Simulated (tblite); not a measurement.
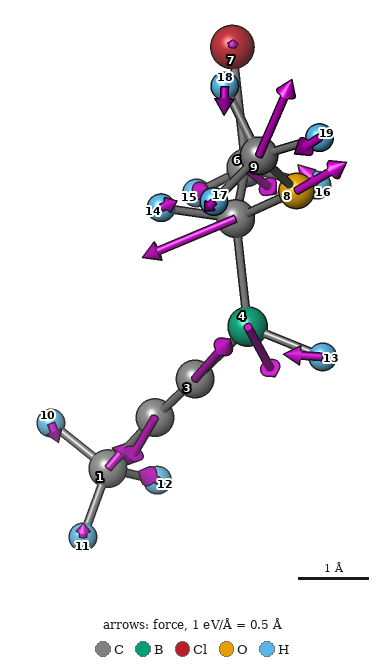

Starting geometry of C₆H₁₀BClO with the computed forces as purple arrows. A ball-and-stick model, seen from a free direction.

Computed with GFN2-xTB geometry optimisation, gas phase (tblite). 

What follows when this structure is relaxed?

Answer. It isn't relaxed: the largest force vector, on a C atom, is 2.99 eV/Å. The final displacements have little in common with the starting forces (cosine between the two patterns 0.09). The Cl atom moves most after the best rigid fit: 1.13 Å. Largest moves by element: Cl 1.13 Å, H 1.07 Å, C 0.46 Å, O 0.40 Å, B 0.31 Å. Near-neighbour distances that change, for instance: B–C 1.559 → 1.491 Å, C–O 1.363 → 1.417 Å, B–H 1.220 → 1.167 Å, C–H 1.137 → 1.089 Å. Bond angles that change, for instance: H–C–H 102.3° → 109.1°, O–C–H 116.5° → 111.3°, C–C–H 105.6° → 110.6°. Among other motions, groups turn about C–O by about 50°, C–C by about 30°. Over 135 geometry steps the energy falls by 0.720 eV.

The GFN2-xTB geometry optimisation behind this (19 atoms in its input) took 2.4 s on one thread of Intel Xeon at 2.7 GHz, with a peak memory of 0.18 GiB. The host was shared, so the time is rough.
